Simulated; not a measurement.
# V_C in SiC: formation energy and charge states

A C vacancy (V_C) in SiC (F4̄3m), in a supercell of 64 atoms, by r²SCAN. Zero on the horizontal axis is the valence edge.

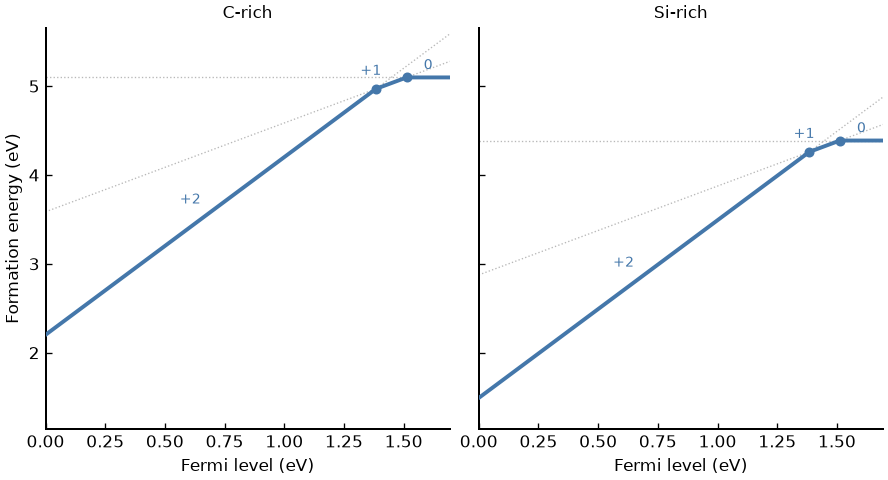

As the Fermi level rises through the gap, the lowest state goes +2 → +1 → 0. The transition levels are ε(+2/+1) = 1.38 eV and ε(+1/0) = 1.51 eV above the valence edge. ε(+1/0) lies so close to a band edge that a cell of 64 atoms can't tell it from a shallow level. The range of +1 is narrower than the shift that the finite-size corrections give these levels, so it is uncertain. Going from C-rich to Si-rich conditions lowers all formation energies by 0.71 eV and leaves the transition levels where they are. Dotted lines continue the other charge states. Compounds other than the host aren't considered in these limits. Charge states from +2 to −2 were run. In charge states −1 and −2 carriers would sit in a band of the host, so they are left out. The corrections for finite cell size reach 0.42 eV. The gap is 1.69 eV in r²SCAN, as a rule still less than the measured one.

Values given without a source come from calculations.

Wall times in the study that this comes from, which may hold more runs than are used here, all on 8 threads of Arm Neoverse N1, shared host:

| run | level | formula | atoms | charge | k-mesh | cutoff | runs | wall time |
| --- | --- | --- | --- | --- | --- | --- | --- | --- |
| relaxation of atoms | r2SCAN | Si32C31 | 63 | -2 | 1×1×1 | 500 eV | 1 | 1.7 min |
| relaxation of atoms | r2SCAN, spin-polarised | Si32C31 | 63 | -1 | 1×1×1 | 500 eV | 2 | 2.5 to 6.1 min each |
| relaxation of atoms | r2SCAN | Si32C31 | 63 | 0 | 1×1×1 | 500 eV | 1 | 70 s |
| relaxation of atoms | r2SCAN, spin-polarised | Si32C31 | 63 | +1 | 1×1×1 | 500 eV | 2 | 2.6 to 3 min each |
| relaxation of atoms | r2SCAN | Si32C31 | 63 | +2 | 1×1×1 | 500 eV | 1 | 57 s |
| relaxation of atoms and bands | r2SCAN | SiC | 8 | 0 | 2×2×2 | 500 eV | 1 | 8.6 s |
| SCF, from a saved state | r2SCAN | Si32C31 | 63 | -2 | 2×2×2 | 500 eV | 1 | 56 s |
| SCF, from a saved state | r2SCAN | Si32C31 | 63 | 0 | 2×2×2 | 500 eV | 7 | 39 to 53 s each |
| SCF and fields at the nuclei, from a saved state | r2SCAN, spin-polarised | Si32C31 | 63 | -1 | 2×2×2 | 500 eV | 2 | 2.6 to 2.9 min each |
| SCF and fields at the nuclei, from a saved state | r2SCAN, spin-polarised | Si32C31 | 63 | +1 | 2×2×2 | 500 eV | 2 | 2.5 to 2.8 min each |
| SCF, from a saved state | r2SCAN | Si32C31 | 63 | +2 | 2×2×2 | 500 eV | 1 | 53 s |
| SCF and bands | r2SCAN | SiC | 8 | 0 | 4×4×4 | 500 eV | 1 | 8.3 s |
| place-levels (post-processing) | r2SCAN | Si32C31 | 63 | 0 | – | – | 1 | 1.4 s |

Each time is that of one step. Some steps read the files of earlier runs, which need not all be listed here.
